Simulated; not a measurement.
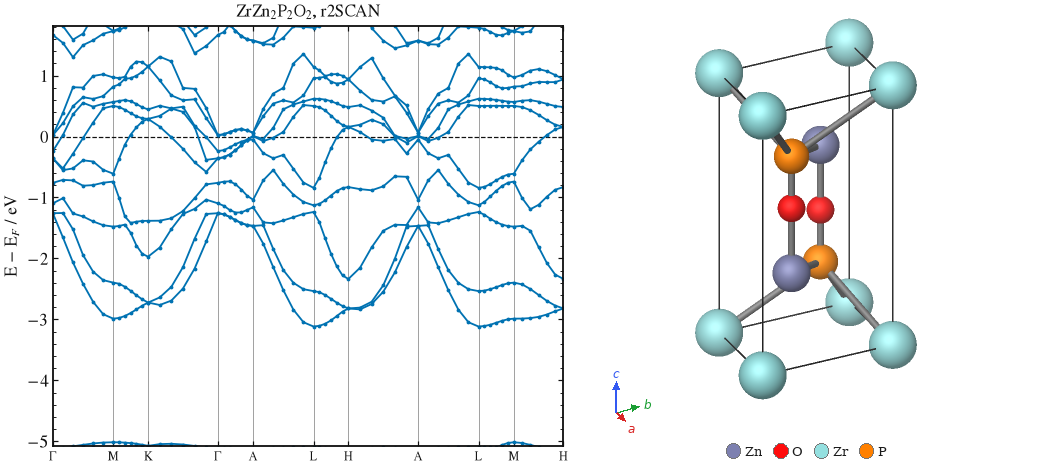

Describe the figure.

Band structure of ZrZn2P2O2, space group P-3m1, 7 atoms in the cell, a structure borrowed from another compound, beside the structure. Computed with an electronic-structure code: DFT with r2SCAN, PAW plane waves, no spin polarisation, 8×8×5 k mesh, 500 eV cutoff, Fermi-Dirac smearing of 0.031 eV. Energies are counted from the Fermi level. The path runs straight from each named point to the next. The path has few k points, so lines between them are rough.

A metal: bands cross the Fermi level along this path. The last band that the electron count would fill rises to 0.29 eV above the Fermi level at K, leaving holes there, and the next band dips to 0.52 eV below it between Γ and M, holding electrons: an overlap of 0.81 eV.

The structure was built from a prototype or by substitution, so it need not be a known phase. The atoms aren't at rest in this cell (largest force 2.9 eV/Å), so the relaxed material can differ. The cell is at −10 GPa in this functional.

Timing: the run behind this (7 atoms in its input) took 92 s of wall time on one thread (processor not recorded). The program was a development build.
